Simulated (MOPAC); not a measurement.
# Si2NH6 (SMILES [SiH2]N[SiH3]): PM6-DH+ (COSMO hexane)

What is the vertical doublet–quartet gap of Si2NH6 at PM6-DH+ (COSMO hexane)? 

The calculation is run with MOPAC 23.2.5.

5 further runs of the same task are left out: 4 that didn't finish, 1 set aside as unsound or not needed.

## 1. The structure to begin with

Si2NH6 has 9 atoms, charge 0, and is taken as a doublet. SMILES: `[SiH2]N[SiH3]`. The shape is that of a PBE0-D4/def2-TZVP optimisation. This is one conformer, not always the lowest.

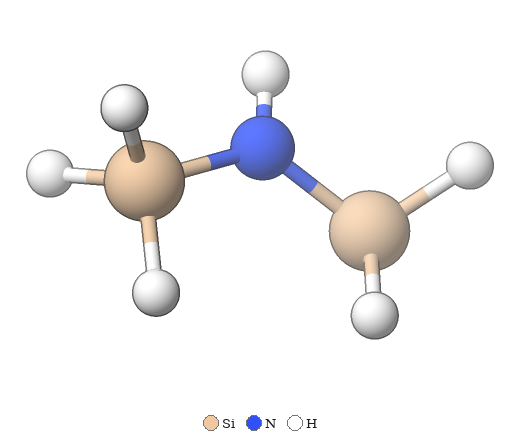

The structure, seen from a chosen angle (silicon light orange, nitrogen blue, hydrogen white).

## 2. Energy and gradient at PM6-DH+ (COSMO hexane)

mol.xyz reads:

```xyz
9
H6NSi2 gradient
Si    -1.200900     0.925300    -0.948400
N      0.196900     0.625800     0.025200
Si     0.611700    -0.820500     0.880200
H     -1.616500    -0.372000    -1.554500
H     -0.842900     1.913400    -2.010900
H      0.764100     1.439300     0.222200
H      1.982600    -1.276500     0.525400
H     -0.378200    -1.853400     0.488500
H      0.571600    -0.627700     2.355400
```

job.mop reads:

```
PM6-DH+ 1SCF EPS=1.88 UHF DOUBLET GRADIENTS AUX(PRECISION=9) THREADS=1
H6NSi2 gradient

Si -1.20090 1  0.92530 1 -0.94840 1
N   0.19690 1  0.62580 1  0.02520 1
Si  0.61170 1 -0.82050 1  0.88020 1
H  -1.61650 1 -0.37200 1 -1.55450 1
H  -0.84290 1  1.91340 1 -2.01090 1
H   0.76410 1  1.43930 1  0.22220 1
H   1.98260 1 -1.27650 1  0.52540 1
H  -0.37820 1 -1.85340 1  0.48850 1
H   0.57160 1 -0.62770 1  2.35540 1
```

Command:

```sh
$ obabel mol.xyz -omop -xk "PM6-DH+ 1SCF EPS=1.88 UHF DOUBLET GRADIENTS AUX(PRECISION=9) THREADS=1" -O job.mop
$ mopac job.mop
```

job.out, shortened:

```text
MOPAC v23.2.5
PM6-DH+ CALCULATION RESULTS
[...]
           Empirical Formula: H6 N Si2  =     9 atoms
      MOLECULAR POINT GROUP   :   C1
[...]
          *                 WARNING                   *
          *                                           *
[...]
          *              END OF WARNING               *
          *                                           *
[...]
     SCF FIELD WAS ACHIEVED
[...]
          FINAL HEAT OF FORMATION =         18.57260 KCAL/MOL =      77.70777 KJ/MOL
          VAN DER WAALS AREA      =        128.96 SQUARE ANGSTROMS
          DIELECTRIC ENERGY       =         -0.02780 EV
          COSMO AREA              =        128.96 SQUARE ANGSTROMS
          COSMO VOLUME            =        122.97 CUBIC ANGSTROMS
          GRADIENT NORM           =         44.61853          =       14.87284 PER ATOM
          IONIZATION POTENTIAL    =          7.022041 EV
          ALPHA SOMO LUMO (EV)    =         -7.022 -0.291
          BETA  SOMO LUMO (EV)    =        -10.477 -0.995
          NO. OF ALPHA ELECTRONS  =         10
          NO. OF BETA  ELECTRONS  =          9
          MOLECULAR WEIGHT        =         76.2251         POINT GROUP:  C1
[...]
                             CARTESIAN COORDINATES
   1   Si       -1.200900000     0.925300000    -0.948400000
   2    N        0.196900000     0.625800000     0.025200000
   3   Si        0.611700000    -0.820500000     0.880200000
   4    H       -1.616500000    -0.372000000    -1.554500000
   5    H       -0.842900000     1.913400000    -2.010900000
   6    H        0.764100000     1.439300000     0.222200000
   7    H        1.982600000    -1.276500000     0.525400000
   8    H       -0.378200000    -1.853400000     0.488500000
   9    H        0.571600000    -0.627700000     2.355400000
           Empirical Formula: H6 N Si2  =     9 atoms
      MOLECULAR POINT GROUP   :   C1
[...]
              NET ATOMIC CHARGES AND DIPOLE CONTRIBUTIONS
  ATOM NO.   TYPE          CHARGE      No. of ELECS.   s-Pop       p-Pop       d-Pop
    1         Si           0.180392        3.8196     1.34797     1.84633     0.62531
    2          N          -0.675198        5.6752     1.52306     4.15214
    3         Si           0.250734        3.7493     1.17179     1.77852     0.79896
    4          H           0.007604        0.9924     0.99240
    5          H           0.010148        0.9899     0.98985
    6          H           0.274863        0.7251     0.72514
    7          H          -0.015402        1.0154     1.01540
    8          H          -0.016803        1.0168     1.01680
    9          H          -0.016338        1.0163     1.01634
 DIPOLE           X         Y         Z       TOTAL
 POINT-CHG.    -0.195     0.057     0.032     0.205
 HYBRID         0.778     0.837     0.012     1.142
 SUM            0.583     0.894     0.044     1.068
[...]
                    (S**2)  =    0.752202
[...]
 * JOB ENDED NORMALLY *
[...]
```

Run time: 0.04 s. Hardware: 1 thread of Intel Xeon 6975P-C (Granite Rapids), shared host.

## 3. The quartet

Changes to mol.xyz since step 2:

```diff
@@ -1,3 +1,3 @@
 9
-H6NSi2 gradient
+H6NSi2, PM6-DH+
 Si    -1.200900     0.925300    -0.948400
```

mol.mop reads:

```
QUARTET 1SCF EPS=1.88 UHF GRADIENTS PM6-DH+ AUX(PRECISION=6) T=10M THREADS=1
H6NSi2, PM6-DH+

Si -1.20090 1  0.92530 1 -0.94840 1
N   0.19690 1  0.62580 1  0.02520 1
Si  0.61170 1 -0.82050 1  0.88020 1
H  -1.61650 1 -0.37200 1 -1.55450 1
H  -0.84290 1  1.91340 1 -2.01090 1
H   0.76410 1  1.43930 1  0.22220 1
H   1.98260 1 -1.27650 1  0.52540 1
H  -0.37820 1 -1.85340 1  0.48850 1
H   0.57160 1 -0.62770 1  2.35540 1
```

Command:

```sh
$ obabel mol.xyz -omop -xk "QUARTET 1SCF EPS=1.88 UHF GRADIENTS PM6-DH+ AUX(PRECISION=6) T=10M THREADS=1" -O mol.mop
$ mopac mol.mop
```

mol.out, shortened:

```text
MOPAC v23.2.5
PM6-DH+ CALCULATION RESULTS
[...]
           Empirical Formula: H6 N Si2  =     9 atoms
      MOLECULAR POINT GROUP   :   C1
[...]
          *                 WARNING                   *
          *                                           *
[...]
          *              END OF WARNING               *
          *                                           *
[...]
     SCF FIELD WAS ACHIEVED
[...]
          FINAL HEAT OF FORMATION =        117.71869 KCAL/MOL =     492.53501 KJ/MOL
          VAN DER WAALS AREA      =        128.96 SQUARE ANGSTROMS
          DIELECTRIC ENERGY       =         -0.10314 EV
          COSMO AREA              =        128.96 SQUARE ANGSTROMS
          COSMO VOLUME            =        122.97 CUBIC ANGSTROMS
          GRADIENT NORM           =        173.25677          =       57.75226 PER ATOM
          IONIZATION POTENTIAL    =          5.945297 EV
          ALPHA SOMO LUMO (EV)    =         -5.945 -0.969
          BETA  SOMO LUMO (EV)    =        -10.931 -4.151
          NO. OF ALPHA ELECTRONS  =         11
          NO. OF BETA  ELECTRONS  =          8
          MOLECULAR WEIGHT        =         76.2251         POINT GROUP:  C1
[...]
              NET ATOMIC CHARGES AND DIPOLE CONTRIBUTIONS
  ATOM NO.   TYPE          CHARGE      No. of ELECS.   s-Pop       p-Pop       d-Pop
    1         Si          -0.445571        4.4456     1.40738     2.62467     0.41352
    2          N          -0.263888        5.2639     1.61074     3.65315
    3         Si           0.332045        3.6680     1.18915     1.86355     0.61526
    4          H           0.049288        0.9507     0.95071
    5          H           0.050795        0.9492     0.94921
    6          H           0.272893        0.7271     0.72711
    7          H           0.005053        0.9949     0.99495
    8          H          -0.012994        1.0130     1.01299
    9          H           0.012379        0.9876     0.98762
 DIPOLE           X         Y         Z       TOTAL
 POINT-CHG.     3.815    -1.769     2.957     5.141
 HYBRID         0.538     0.917     0.424     1.145
 SUM            4.353    -0.853     3.381     5.577
[...]
                    (S**2)  =    3.766992
[...]
 * JOB ENDED NORMALLY *
[...]
```

It took 0.04 s on 1 thread of Intel Xeon 6975P-C (Granite Rapids), shared host.

## 4. Results

At PM6-DH+ (COSMO hexane):

```
                                          quantity           value
                            doublet: dipole moment          1.07 D
               doublet: HOMO energy (over α and β)        -7.02 eV
               doublet: LUMO energy (over α and β)        -0.99 eV
doublet: heat of formation at this unrelaxed shape   18.6 kcal/mol
                                     doublet: ⟨S²⟩           0.752
                 doublet: largest force on an atom      1.103 eV/Å
                            quartet: dipole moment          5.58 D
               quartet: HOMO energy (over α and β)        -5.95 eV
               quartet: LUMO energy (over α and β)        -4.15 eV
quartet: heat of formation at this unrelaxed shape  117.7 kcal/mol
                                     quartet: ⟨S²⟩           3.767
                 quartet: largest force on an atom      4.757 eV/Å
  vertical energy of the quartet above the doublet        4.299 eV
```

What this shows: At this shape the quartet lies 4.30 eV (415 kJ/mol) above the doublet. The largest force (doublet) is 1.10 eV/Å: the shape isn't a stationary point for this species at this level.
